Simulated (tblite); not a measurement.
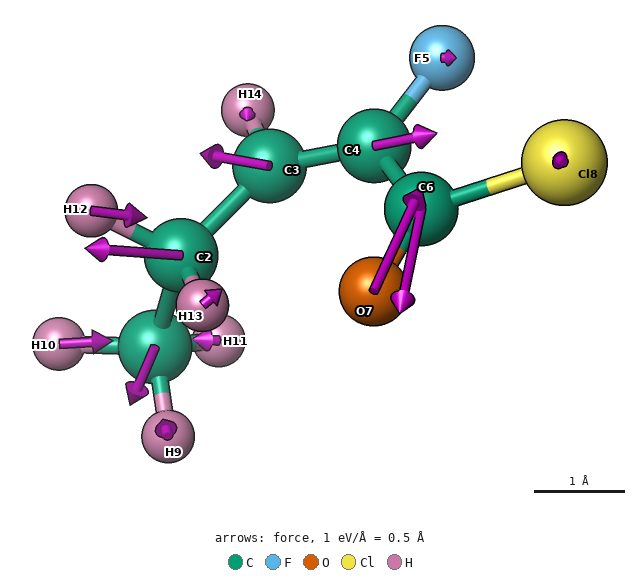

Starting geometry of C₅H₆ClFO with the computed forces as purple arrows. A ball-and-stick model, seen from a free direction.

Method: GFN2-xTB geometry optimisation, gas phase (tblite 0.8.0). 

Question: What follows when this structure is relaxed?

Answer: It isn't relaxed: the largest force vector, on a C atom, is 3.30 eV/Å. The final displacements have little in common with the starting forces (cosine between the two patterns 0.13). The energy falls by 43.9 kJ/mol in 91 geometry steps. The largest move after the best rigid fit is that of an H atom, 0.99 Å. Largest moves by element: H 0.99 Å, Cl 0.29 Å, O 0.25 Å, C 0.21 Å, F 0.15 Å. Among the contacts that change: C–H 1.149 → 1.095 Å, C–O 1.239 → 1.193 Å, C–H 1.125 → 1.088 Å, C–C 1.307 → 1.338 Å. Among the angles between lasting bonds that change: H–C–H 102.3° → 107.8°, O–C–Cl 115.9° → 120.5°, C–C–H 115.1° → 110.8°. Groups turn about C–C by about 55°.

The GFN2-xTB geometry optimisation behind this (14 atoms in its input) took 0.46 s of wall time on one thread of Arm Neoverse V2, with a peak memory of 0.18 GiB. The host was shared with other jobs.
